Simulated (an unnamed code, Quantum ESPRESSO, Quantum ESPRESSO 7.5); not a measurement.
# Evanescent states of MgTe, zinc blende type, lattice constant set to 6.412 Å

How good a tunnel barrier is MgTe, zinc blende type, lattice constant set to 6.412 Å?

Main program and level: Quantum ESPRESSO 7.5; plane-wave DFT, LDA, GBRV ultrasoft pseudopotentials (cross-check by the unnamed code with PAW datasets).

The structure was built from a prototype and need not be the compound's stable phase.

### 1. The structure

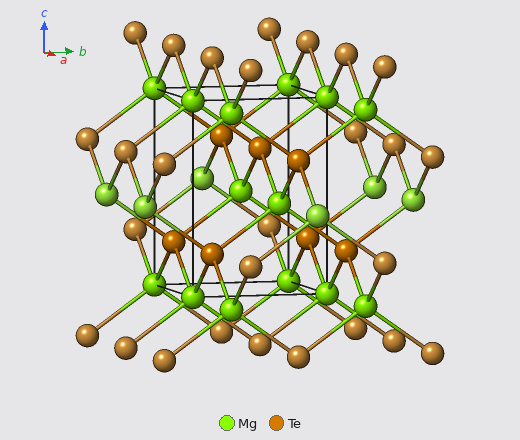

The starting structure, seen from the side, with the c axis up (magnesium green, tellurium orange). 2×1×1 cells are drawn. Some periodic images of atoms are drawn too.

### 2. Ground state

pwcond needs a cell whose third axis lies along the current and stands perpendicular to the other two.

scf.in

```
&control
  prefix = 'scf'
  outdir = './out'
  pseudo_dir = './pseudo'
  calculation = 'scf'
  tprnfor = .true.
/
&system
  ibrav = 0
  nat = 4
  ntyp = 2
  ecutwfc = 40
  ecutrho = 200
  occupations = 'fixed'
  nbnd = 20
/
&electrons
  conv_thr = 1e-09
  mixing_beta = 0.6
  electron_maxstep = 120
/
ATOMIC_SPECIES
  Mg  24.3050  mg_lda_v1.4.uspp.F.UPF
  Te  127.6000  te_lda_v1.uspp.F.UPF
CELL_PARAMETERS angstrom
  4.53396868096814 0.00000000000000 0.00000000000000
  0.00000000000000 4.53396868096814 0.00000000000000
  0.00000000000000 0.00000000000000 6.41200000000000
ATOMIC_POSITIONS crystal
  Mg  0.000000000000 0.000000000000 0.000000000000
  Te  0.500000000000 0.000000000000 0.250000000000
  Mg  0.500000000000 0.500000000000 0.500000000000
  Te  0.000000000000 0.500000000000 0.750000000000
K_POINTS automatic
  6 6 4 0 0 0
```

Launch:

```sh
> OMP_NUM_THREADS=1 mpirun -n 2 pw.x -nk 2 -in scf.in > scf.out
```

The log of the run:

```text
Program PWSCF v.7.5 starts
[citation notice left out]

     Parallel version (MPI & OpenMP), running on       2 processor cores
     Number of MPI processes:                 2
     Threads/MPI process:                     1

     MPI processes distributed on     1 nodes
[...]
Current dimensions of program PWSCF are:
     Max number of different atomic species (ntypx) = 10
     Max number of k-points (npk) =  40000
     Max angular momentum in pseudopotentials (lmaxx) =  4
     Found identity + ( -0.5000 -0.5000 -0.5000) symmetry
     This is a supercell, fractional translations are disabled
     Message from routine setup:
     using ibrav=0 with symmetry is DISCOURAGED, use correct ibrav instead

     K-points division:     npool     =       2
     Subspace diagonalization in iterative solution of the eigenvalue problem:
     a serial algorithm will be used

     G-vector sticks info
     --------------------
     sticks:   dense  smooth     PW     G-vecs:    dense   smooth      PW
     Sum        1177     941    277                42399    30469    4911

     Using Slab Decomposition

     bravais-lattice index     =            0
     lattice parameter (alat)  =       8.5680  a.u.
     unit-cell volume          =     889.5024 (a.u.)^3
     number of atoms/cell      =            4
     number of atomic types    =            2
     number of electrons       =        32.00
     number of Kohn-Sham states=           20
     kinetic-energy cutoff     =      40.0000  Ry
     charge density cutoff     =     200.0000  Ry
     scf convergence threshold =      1.0E-09
     mixing beta               =       0.6000
     number of iterations used =            8  plain     mixing
     Exchange-correlation= SLA  PZ   NOGX NOGC
                           (   1   1   0   0   0   0   0)

     celldm(1)=   8.567959  celldm(2)=   0.000000  celldm(3)=   0.000000
     celldm(4)=   0.000000  celldm(5)=   0.000000  celldm(6)=   0.000000

     crystal axes: (cart. coord. in units of alat)
               a(1) = (   1.000000   0.000000   0.000000 )
               a(2) = (   0.000000   1.000000   0.000000 )
               a(3) = (   0.000000   0.000000   1.414214 )

     reciprocal axes: (cart. coord. in units 2 pi/alat)
               b(1) = (  1.000000  0.000000  0.000000 )
               b(2) = (  0.000000  1.000000  0.000000 )
               b(3) = (  0.000000  0.000000  0.707107 )

     PseudoPot. # 1 for Mg read from file:
     ./pseudo/mg_lda_v1.4.uspp.F.UPF
     Pseudo is Ultrasoft, Zval = 10.0
     Generated by new atomic code, or converted to UPF format
     Using radial grid of  821 points,  7 beta functions with:
                l(1) =   0
                l(2) =   0
                l(3) =   0
                l(4) =   1
                l(5) =   1
                l(6) =   2
                l(7) =   2
     Q(r) pseudized with  8 coefficients,  rinner =    1.200   1.200   1.200
                                                       1.200   1.200

     PseudoPot. # 2 for Te read from file:
     ./pseudo/te_lda_v1.uspp.F.UPF
     Pseudo is Ultrasoft + core correction, Zval =  6.0
     Generated by new atomic code, or converted to UPF format
     Using radial grid of  891 points,  5 beta functions with:
                l(1) =   0
                l(2) =   0
                l(3) =   1
                l(4) =   1
                l(5) =   2
     Q(r) pseudized with  6 coefficients,  rinner =    1.800   1.800   1.800
                                                       1.800   1.800

     atomic species   valence    mass     pseudopotential
     Mg               10.00    24.30500     Mg( 1.00)
     Te                6.00   127.60000     Te( 1.00)

      8 Sym. Ops. (no inversion) found

   Cartesian axes

     site n.     atom                  positions (alat units)
         1        Mg     tau(   1) = (   0.0000000   0.0000000   0.0000000  )
         2        Te     tau(   2) = (   0.5000000   0.0000000   0.3535534  )
         3        Mg     tau(   3) = (   0.5000000   0.5000000   0.7071068  )
         4        Te     tau(   4) = (   0.0000000   0.5000000   1.0606602  )

     number of k points=    30
                       cart. coord. in units 2pi/alat
        k(    1) = (   0.0000000   0.0000000   0.0000000), wk =   0.0138889
        k(    2) = (   0.0000000   0.0000000   0.1767767), wk =   0.0277778
        k(    3) = (   0.0000000   0.0000000  -0.3535534), wk =   0.0138889
        k(    4) = (   0.0000000   0.1666667   0.0000000), wk =   0.0555556
        k(    5) = (   0.0000000   0.1666667   0.1767767), wk =   0.1111111
        k(    6) = (   0.0000000   0.1666667  -0.3535534), wk =   0.0555556
        k(    7) = (   0.0000000   0.3333333   0.0000000), wk =   0.0555556
        k(    8) = (   0.0000000   0.3333333   0.1767767), wk =   0.1111111
        k(    9) = (   0.0000000   0.3333333  -0.3535534), wk =   0.0555556
        k(   10) = (   0.0000000  -0.5000000   0.0000000), wk =   0.0277778
[...]
k(   30) = (  -0.5000000  -0.5000000  -0.3535534), wk =   0.0138889

     Dense  grid:    42399 G-vectors     FFT dimensions: (  40,  40,  60)

     Smooth grid:    30469 G-vectors     FFT dimensions: (  36,  36,  50)

     Estimated max dynamical RAM per process >     118.66 MB

     Estimated total dynamical RAM >     226.96 MB

     Initial potential from superposition of free atoms

     starting charge      31.3992, renormalised to      32.0000
     Starting wfcs are   18 randomized atomic wfcs +    2 random wfcs

     total cpu time spent up to now is        1.8 secs

     per-process dynamical memory:    51.7 Mb

     Self-consistent Calculation

     iteration #  1     ecut=    40.00 Ry     beta= 0.60
     Davidson diagonalization with overlap
     ethr =  1.00E-02,  avg # of iterations =  6.9

     Threshold (ethr) on eigenvalues was too large:
     Diagonalizing with lowered threshold

     Davidson diagonalization with overlap
     ethr =  8.26E-04,  avg # of iterations =  1.0

     total cpu time spent up to now is        4.3 secs

     total energy              =    -303.39337598 Ry
     estimated scf accuracy    <       0.26007452 Ry

     iteration #  2     ecut=    40.00 Ry     beta= 0.60
[...]
total energy              =    -303.45245997 Ry
     estimated scf accuracy    <       0.01363943 Ry

     iteration #  3     ecut=    40.00 Ry     beta= 0.60
[...]
total energy              =    -303.45364633 Ry
     estimated scf accuracy    <       0.00136230 Ry

     iteration #  4     ecut=    40.00 Ry     beta= 0.60
[...]
total energy              =    -303.45370327 Ry
     estimated scf accuracy    <       0.00004356 Ry

     iteration #  5     ecut=    40.00 Ry     beta= 0.60
[...]
total energy              =    -303.45371279 Ry
     estimated scf accuracy    <       0.00000045 Ry

     iteration #  6     ecut=    40.00 Ry     beta= 0.60
[...]
total energy              =    -303.45371326 Ry
     estimated scf accuracy    <       0.00000010 Ry

     iteration #  7     ecut=    40.00 Ry     beta= 0.60
[...]
total energy              =    -303.45371328 Ry
     estimated scf accuracy    <          8.0E-09 Ry

     iteration #  8     ecut=    40.00 Ry     beta= 0.60
[...]
total energy              =    -303.45371328 Ry
     estimated scf accuracy    <          9.1E-09 Ry

     iteration #  9     ecut=    40.00 Ry     beta= 0.60
[...]
End of self-consistent calculation

          k = 0.0000 0.0000 0.0000 (  3785 PWs)   bands (ev):

   -71.5328 -71.5328 -38.9663 -38.9659 -38.9659 -38.9657 -38.9656 -38.9656
    -7.5626  -6.7403  -0.3574   1.5715   1.5715   2.7915   2.7916   2.7916
     5.0863   5.4394   6.1761   8.1863

          k = 0.0000 0.0000 0.1768 (  3808 PWs)   bands (ev):

   -71.5328 -71.5328 -38.9662 -38.9658 -38.9658 -38.9658 -38.9657 -38.9657
    -7.4591  -6.8818  -0.0393   1.7108   1.7108   1.9652   2.5567   2.5567
     5.7908   6.0718   6.3962   7.6191

          k = 0.0000 0.0000-0.3536 (  3848 PWs)   bands (ev):

   -71.5328 -71.5328 -38.9660 -38.9660 -38.9658 -38.9658 -38.9657 -38.9657
    -7.1889  -7.1889   0.8077   0.8077   2.0895   2.0895   2.0895   2.0895
     6.6294   6.6294   6.8989   6.8989

          k = 0.0000 0.1667 0.0000 (  3799 PWs)   bands (ev):

   -71.5328 -71.5328 -38.9662 -38.9659 -38.9658 -38.9658 -38.9657 -38.9657
    -7.4709  -6.7411  -0.2289   1.0762   1.6792   1.9189   2.5591   2.7623
     5.8218   5.9047   7.0063   7.9771

          k = 0.0000 0.1667 0.1768 (  3813 PWs)   bands (ev):

   -71.5328 -71.5328 -38.9662 -38.9659 -38.9659 -38.9658 -38.9657 -38.9657
    -7.3764  -6.8626  -0.0638   1.2539   1.3718   1.8080   2.5637   2.6358
     6.1318   6.1701   7.2002   8.1542

          k = 0.0000 0.1667-0.3536 (  3816 PWs)   bands (ev):

   -71.5328 -71.5328 -38.9660 -38.9660 -38.9658 -38.9658 -38.9658 -38.9657
    -7.1328  -7.1328   0.4475   0.4475   2.0614   2.0614   2.1527   2.1528
     6.7012   6.7012   7.6228   7.6228

[...]
highest occupied, lowest unoccupied level (ev):     2.7916    5.0863

!    total energy              =    -303.45371328 Ry
     estimated scf accuracy    <          4.6E-10 Ry

     The total energy is the sum of the following terms:
     one-electron contribution =    -243.66203719 Ry
     hartree contribution      =     120.77545715 Ry
     xc contribution           =     -61.76246567 Ry
     ewald contribution        =    -118.80466757 Ry

     convergence has been achieved in   9 iterations

     Forces acting on atoms (cartesian axes, Ry/au):

     atom    1 type  1   force =     0.00000000    0.00000000    0.00000000
     atom    2 type  2   force =     0.00000000    0.00000000    0.00000044
     atom    3 type  1   force =     0.00000000    0.00000000    0.00000000
     atom    4 type  2   force =     0.00000000    0.00000000   -0.00000044

     Total force =     0.000001     Total SCF correction =     0.000003
     SCF correction compared to forces is large: reduce conv_thr to get better values

[...]
=------------------------------------------------------------------------------=
   JOB DONE.
=------------------------------------------------------------------------------=
```

The job ended after 16 s (2 MPI ranks of Intel Xeon Platinum 8488C (Sapphire Rapids), shared host; peak memory 0.28 GiB; 32 s of CPU time).

Read from the output:

- free energy: -4128.6981 eV
- valence top, on the run's zero: 2.792 eV
- conduction bottom, on the run's zero: 5.086 eV
- gap by band count: 2.295 eV

The program's own clock; routines nest. Time by routine:

```
     routine  wall time (s)  calls
       PWSCF          15.45      1
   electrons          13.32      1
     c_bands          10.03     10
     cegterg           8.22    150
       h_psi           6.23    693
        fftw           5.02  19490
    vloc_psi           4.97    693
    sum_band           2.39     10
    init_run           1.62      1
      calbec           0.93    903
        newd           0.91     10
      hinit0           0.65      1
h_psi:calbec           0.65    693
  add_vuspsi           0.57    693
```

The run needed 9 iterations to bring the estimated error under 1e-09 Ry.

(Continued in part 2 of 4.)

[Logs are printed without paths, hosts, clocks, repeated set-up lines and the standing remarks that a program may print on its own settings, such as how far it seeks lower states.]

[Hosts, paths, dates, database ids (printed as entryN), source tags and the programs' standing remarks are cut or masked in the printed files.]

[Maps of the electrostatic potential energy from the unnamed code leave out the sawtooth potential of an applied field or a dipole correction, so their vacuum need not be flat; planar profiles and work functions include it.]
